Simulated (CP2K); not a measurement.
# SeF (SMILES F[Se]): GFN1-xTB

Aim: the energy change on altering one bond length of SeF at GFN1-xTB, from 2 runs. 

The calculation is run with CP2K 2026.2.

14 further runs of the same task are left out: 11 that didn't finish, 3 set aside as unsound or not needed.

## 1. The structure to begin with

SeF has 2 atoms, charge 0, and is taken as a doublet. SMILES: `F[Se]`. Geometry: relaxed at PBE0-D4/def2-TZVP.

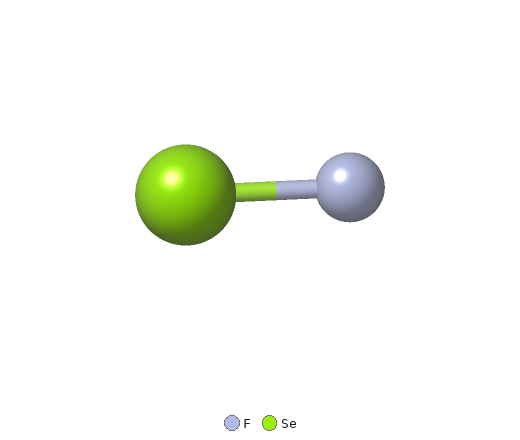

The structure, seen from a chosen angle (fluorine light blue, selenium green).

## 2. A single-point energy at GFN1-xTB

File qs.inp:

```
&GLOBAL
  PROJECT_NAME qs
  RUN_TYPE ENERGY
  PRINT_LEVEL MEDIUM
&END GLOBAL
&FORCE_EVAL
  METHOD Quickstep
  &DFT
    MULTIPLICITY 2
    SPIN_POLARIZED T
    &QS
      METHOD XTB
      EPS_DEFAULT 1.0E-10
      &XTB
        GFN_TYPE 1
        CHECK_ATOMIC_CHARGES F
      &END XTB
    &END QS
    &POISSON
      PERIODIC NONE
      POISSON_SOLVER ANALYTIC
    &END POISSON
    &SCF
      SCF_GUESS ATOMIC
      EPS_SCF 1.0E-06
      MAX_SCF 40
      &OT
        MINIMIZER CG
        PRECONDITIONER FULL_SINGLE_INVERSE
      &END OT
      &OUTER_SCF
        EPS_SCF 1.0E-06
        MAX_SCF 10
      &END OUTER_SCF
    &END SCF
    &PRINT
      &MOMENTS
        PERIODIC F
        REFERENCE COM
        MAX_MOMENT 1
      &END MOMENTS
      &MO_CUBES
        NLUMO 3
        NHOMO -1
        WRITE_CUBE F
      &END MO_CUBES
      &HIRSHFELD OFF
      &END HIRSHFELD
    &END PRINT
  &END DFT
  &SUBSYS
    &CELL
      ABC 10 10 11.7
      PERIODIC NONE
    &END CELL
    &COORD
      F      0.000000     0.000000     0.035070
      Se     0.000000     0.000000     1.772540
    &END COORD
    &TOPOLOGY
      &CENTER_COORDINATES
      &END CENTER_COORDINATES
    &END TOPOLOGY
  &END SUBSYS
&END FORCE_EVAL
```

On the command line:

```
$ OMP_NUM_THREADS=1 cp2k.psmp qs.inp > qs.out
```

Standard output:

```text
CP2K| version string:                                       CP2K version 2026.2
[...]
 GLOBAL| Method name                                                        CP2K
[...]
 GLOBAL| Run type                                                         ENERGY
[...]
                             - Atoms:                                          2
[...]
                             - Spherical basis functions:                     13
[...]
 Number of electrons:                                                          7
[...]
     1 OT CG       0.80E-01    0.0     0.10104494        -8.3079496586 -8.31E+00
[...]
    17 OT CG       0.12E+00    0.0     0.00000090        -8.4008299175 -1.84E-11
  *** SCF run converged in    17 steps ***
[...]
 TB_DIPOLE| Moment [Debye]          0.00000000       0.00000000       1.95705974
 TB_DIPOLE| Derivative [a.u.]       0.00000000       0.00000000       0.00000000
[...]
 ENERGY| Total FORCE_EVAL ( QS ) energy [hartree]             -8.400829917481603
[...]
```

Wall time 0.67 s (1 thread of Arm Neoverse V1, shared host).

## 3. The distorted shape, same level

File calc.inp:

```
&GLOBAL
   PROJECT calc
   RUN_TYPE ENERGY
   PRINT_LEVEL MEDIUM
&END GLOBAL

&FORCE_EVAL
   METHOD QS
   &DFT
      MULTIPLICITY 2
      SPIN_POLARIZED T
      ! Quickstep
      &QS
         METHOD XTB
         EPS_DEFAULT 1.0E-10
         &XTB
            GFN_TYPE 1
            CHECK_ATOMIC_CHARGES F
         &END XTB
      &END QS
      ! isolated system
      &POISSON
         PERIODIC NONE
         POISSON_SOLVER ANALYTIC
      &END POISSON
      ! SCF settings
      &SCF
         SCF_GUESS ATOMIC
         EPS_SCF 1.0E-06
         MAX_SCF 40
         &OT
            MINIMIZER CG
            PRECONDITIONER FULL_SINGLE_INVERSE
         &END OT
         &OUTER_SCF
            EPS_SCF 1.0E-06
            MAX_SCF 10
         &END OUTER_SCF
      &END SCF
      ! extra output
      &PRINT
         &MOMENTS
            PERIODIC F
            REFERENCE COM
            MAX_MOMENT 1
         &END MOMENTS
         &MO_CUBES
            NLUMO 3
            NHOMO -1
            WRITE_CUBE F
         &END MO_CUBES
         &HIRSHFELD OFF
         &END HIRSHFELD
      &END PRINT
   &END DFT
   ! structure
   &SUBSYS
      ! box in angstrom
      &CELL
         ABC 10 10 12
         PERIODIC NONE
      &END CELL
      &COORD
         F      0.000000     0.000000    -0.225560
         Se     0.000000     0.000000     1.772540
      &END COORD
      &TOPOLOGY
         &CENTER_COORDINATES
         &END CENTER_COORDINATES
      &END TOPOLOGY
   &END SUBSYS
&END FORCE_EVAL
```

On the command line:

```
$ OMP_NUM_THREADS=1 cp2k.psmp -i calc.inp -o calc.out
```

Standard output:

```text
CP2K| version string:                                       CP2K version 2026.2
[...]
 GLOBAL| Method name                                                        CP2K
[...]
 GLOBAL| Run type                                                         ENERGY
[...]
                             - Atoms:                                          2
[...]
                             - Spherical basis functions:                     13
[...]
 Number of electrons:                                                          7
[...]
     1 OT CG       0.80E-01    0.0     0.10958897        -8.2425335049 -8.24E+00
[...]
    18 OT CG       0.96E-01    0.0     0.00000031        -8.3874187882 -8.83E-12
  *** SCF run converged in    18 steps ***
[...]
 TB_DIPOLE| Moment [Debye]          0.00000000       0.00000000       2.55922008
 TB_DIPOLE| Derivative [a.u.]       0.00000000       0.00000000       0.00000000
[...]
 ENERGY| Total FORCE_EVAL ( QS ) energy [hartree]             -8.387418788233061
[...]
```

Run time: 0.73 s. Hardware: 1 thread of Arm Neoverse V1, shared host.

## 4. Results

At GFN1-xTB:

```
                                                          quantity         value
                                         first shape: total energy   -8.40083 Eh
            first shape: dipole moment (from atomic charges alone)        1.96 D
                   first shape: HOMO energy (highest over α and β)     -11.38 eV
                                    first shape: dispersion energy  -0.43 kJ/mol
                                     distorted shape: total energy   -8.38742 Eh
        distorted shape: dipole moment (from atomic charges alone)        2.56 D
               distorted shape: HOMO energy (highest over α and β)     -12.11 eV
                                distorted shape: dispersion energy  -0.43 kJ/mol
energy change with the F1–Se2 bond stretched from 1.737 to 1.998 Å      0.365 eV
```

What this shows: With the F1–Se2 bond stretched from 1.737 to 1.998 Å the energy rises by 0.36 eV (35.2 kJ/mol). The first shape isn't relaxed at this level, so the change isn't measured from a minimum. The dipole (first shape) comes from point charges on the atoms alone, without atomic dipoles, so it is partial. The dipole (distorted shape) comes from point charges on the atoms alone, without atomic dipoles, so it is partial.
